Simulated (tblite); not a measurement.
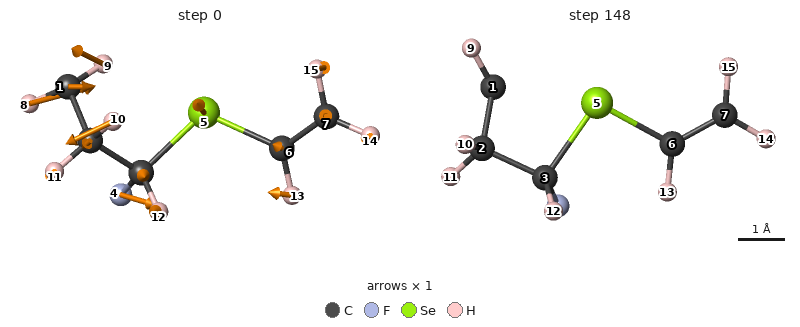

The structure of C₅H₈FSe (multiplicity 2) before (left) and after (right) a relaxation, at one scale. The orange arrows give the displacements, at their true length.

A ball-and-stick model, seen face on.

Method: GFN2-xTB geometry optimisation, gas phase in tblite 0.8.0. 

Question: Describe what moved and what it gained.

Answer: Over 148 geometry steps the energy falls by 16.8 kcal/mol. The atom that moves furthest after the best rigid fit is H8 (1.60 Å). By element the largest moves are H 1.60 Å, Se 1.05 Å, F 1.03 Å, C 0.55 Å. Some distances before and after: C1–Se5 3.056 → 2.442 Å, C3–Se5 1.940 → 2.010 Å, C2–H10 1.124 → 1.090 Å, C1–H8 1.111 → 1.080 Å. Among the angles between lasting bonds that change: C3–Se5–C6 108.7° → 95.1°, C2–C1–H8 106.0° → 116.1°, C2–C3–Se5 107.2° → 100.0°. Among other motions, groups turn about C3–Se5 by about 55°, Se5–C6 by about 40°, C2–C3 by about 30°.

The GFN2-xTB geometry optimisation behind this (15 atoms in its input) took 0.94 s of wall time on one thread of Arm Neoverse V1, with a peak memory of 0.18 GiB. The host was shared, so the time is rough.
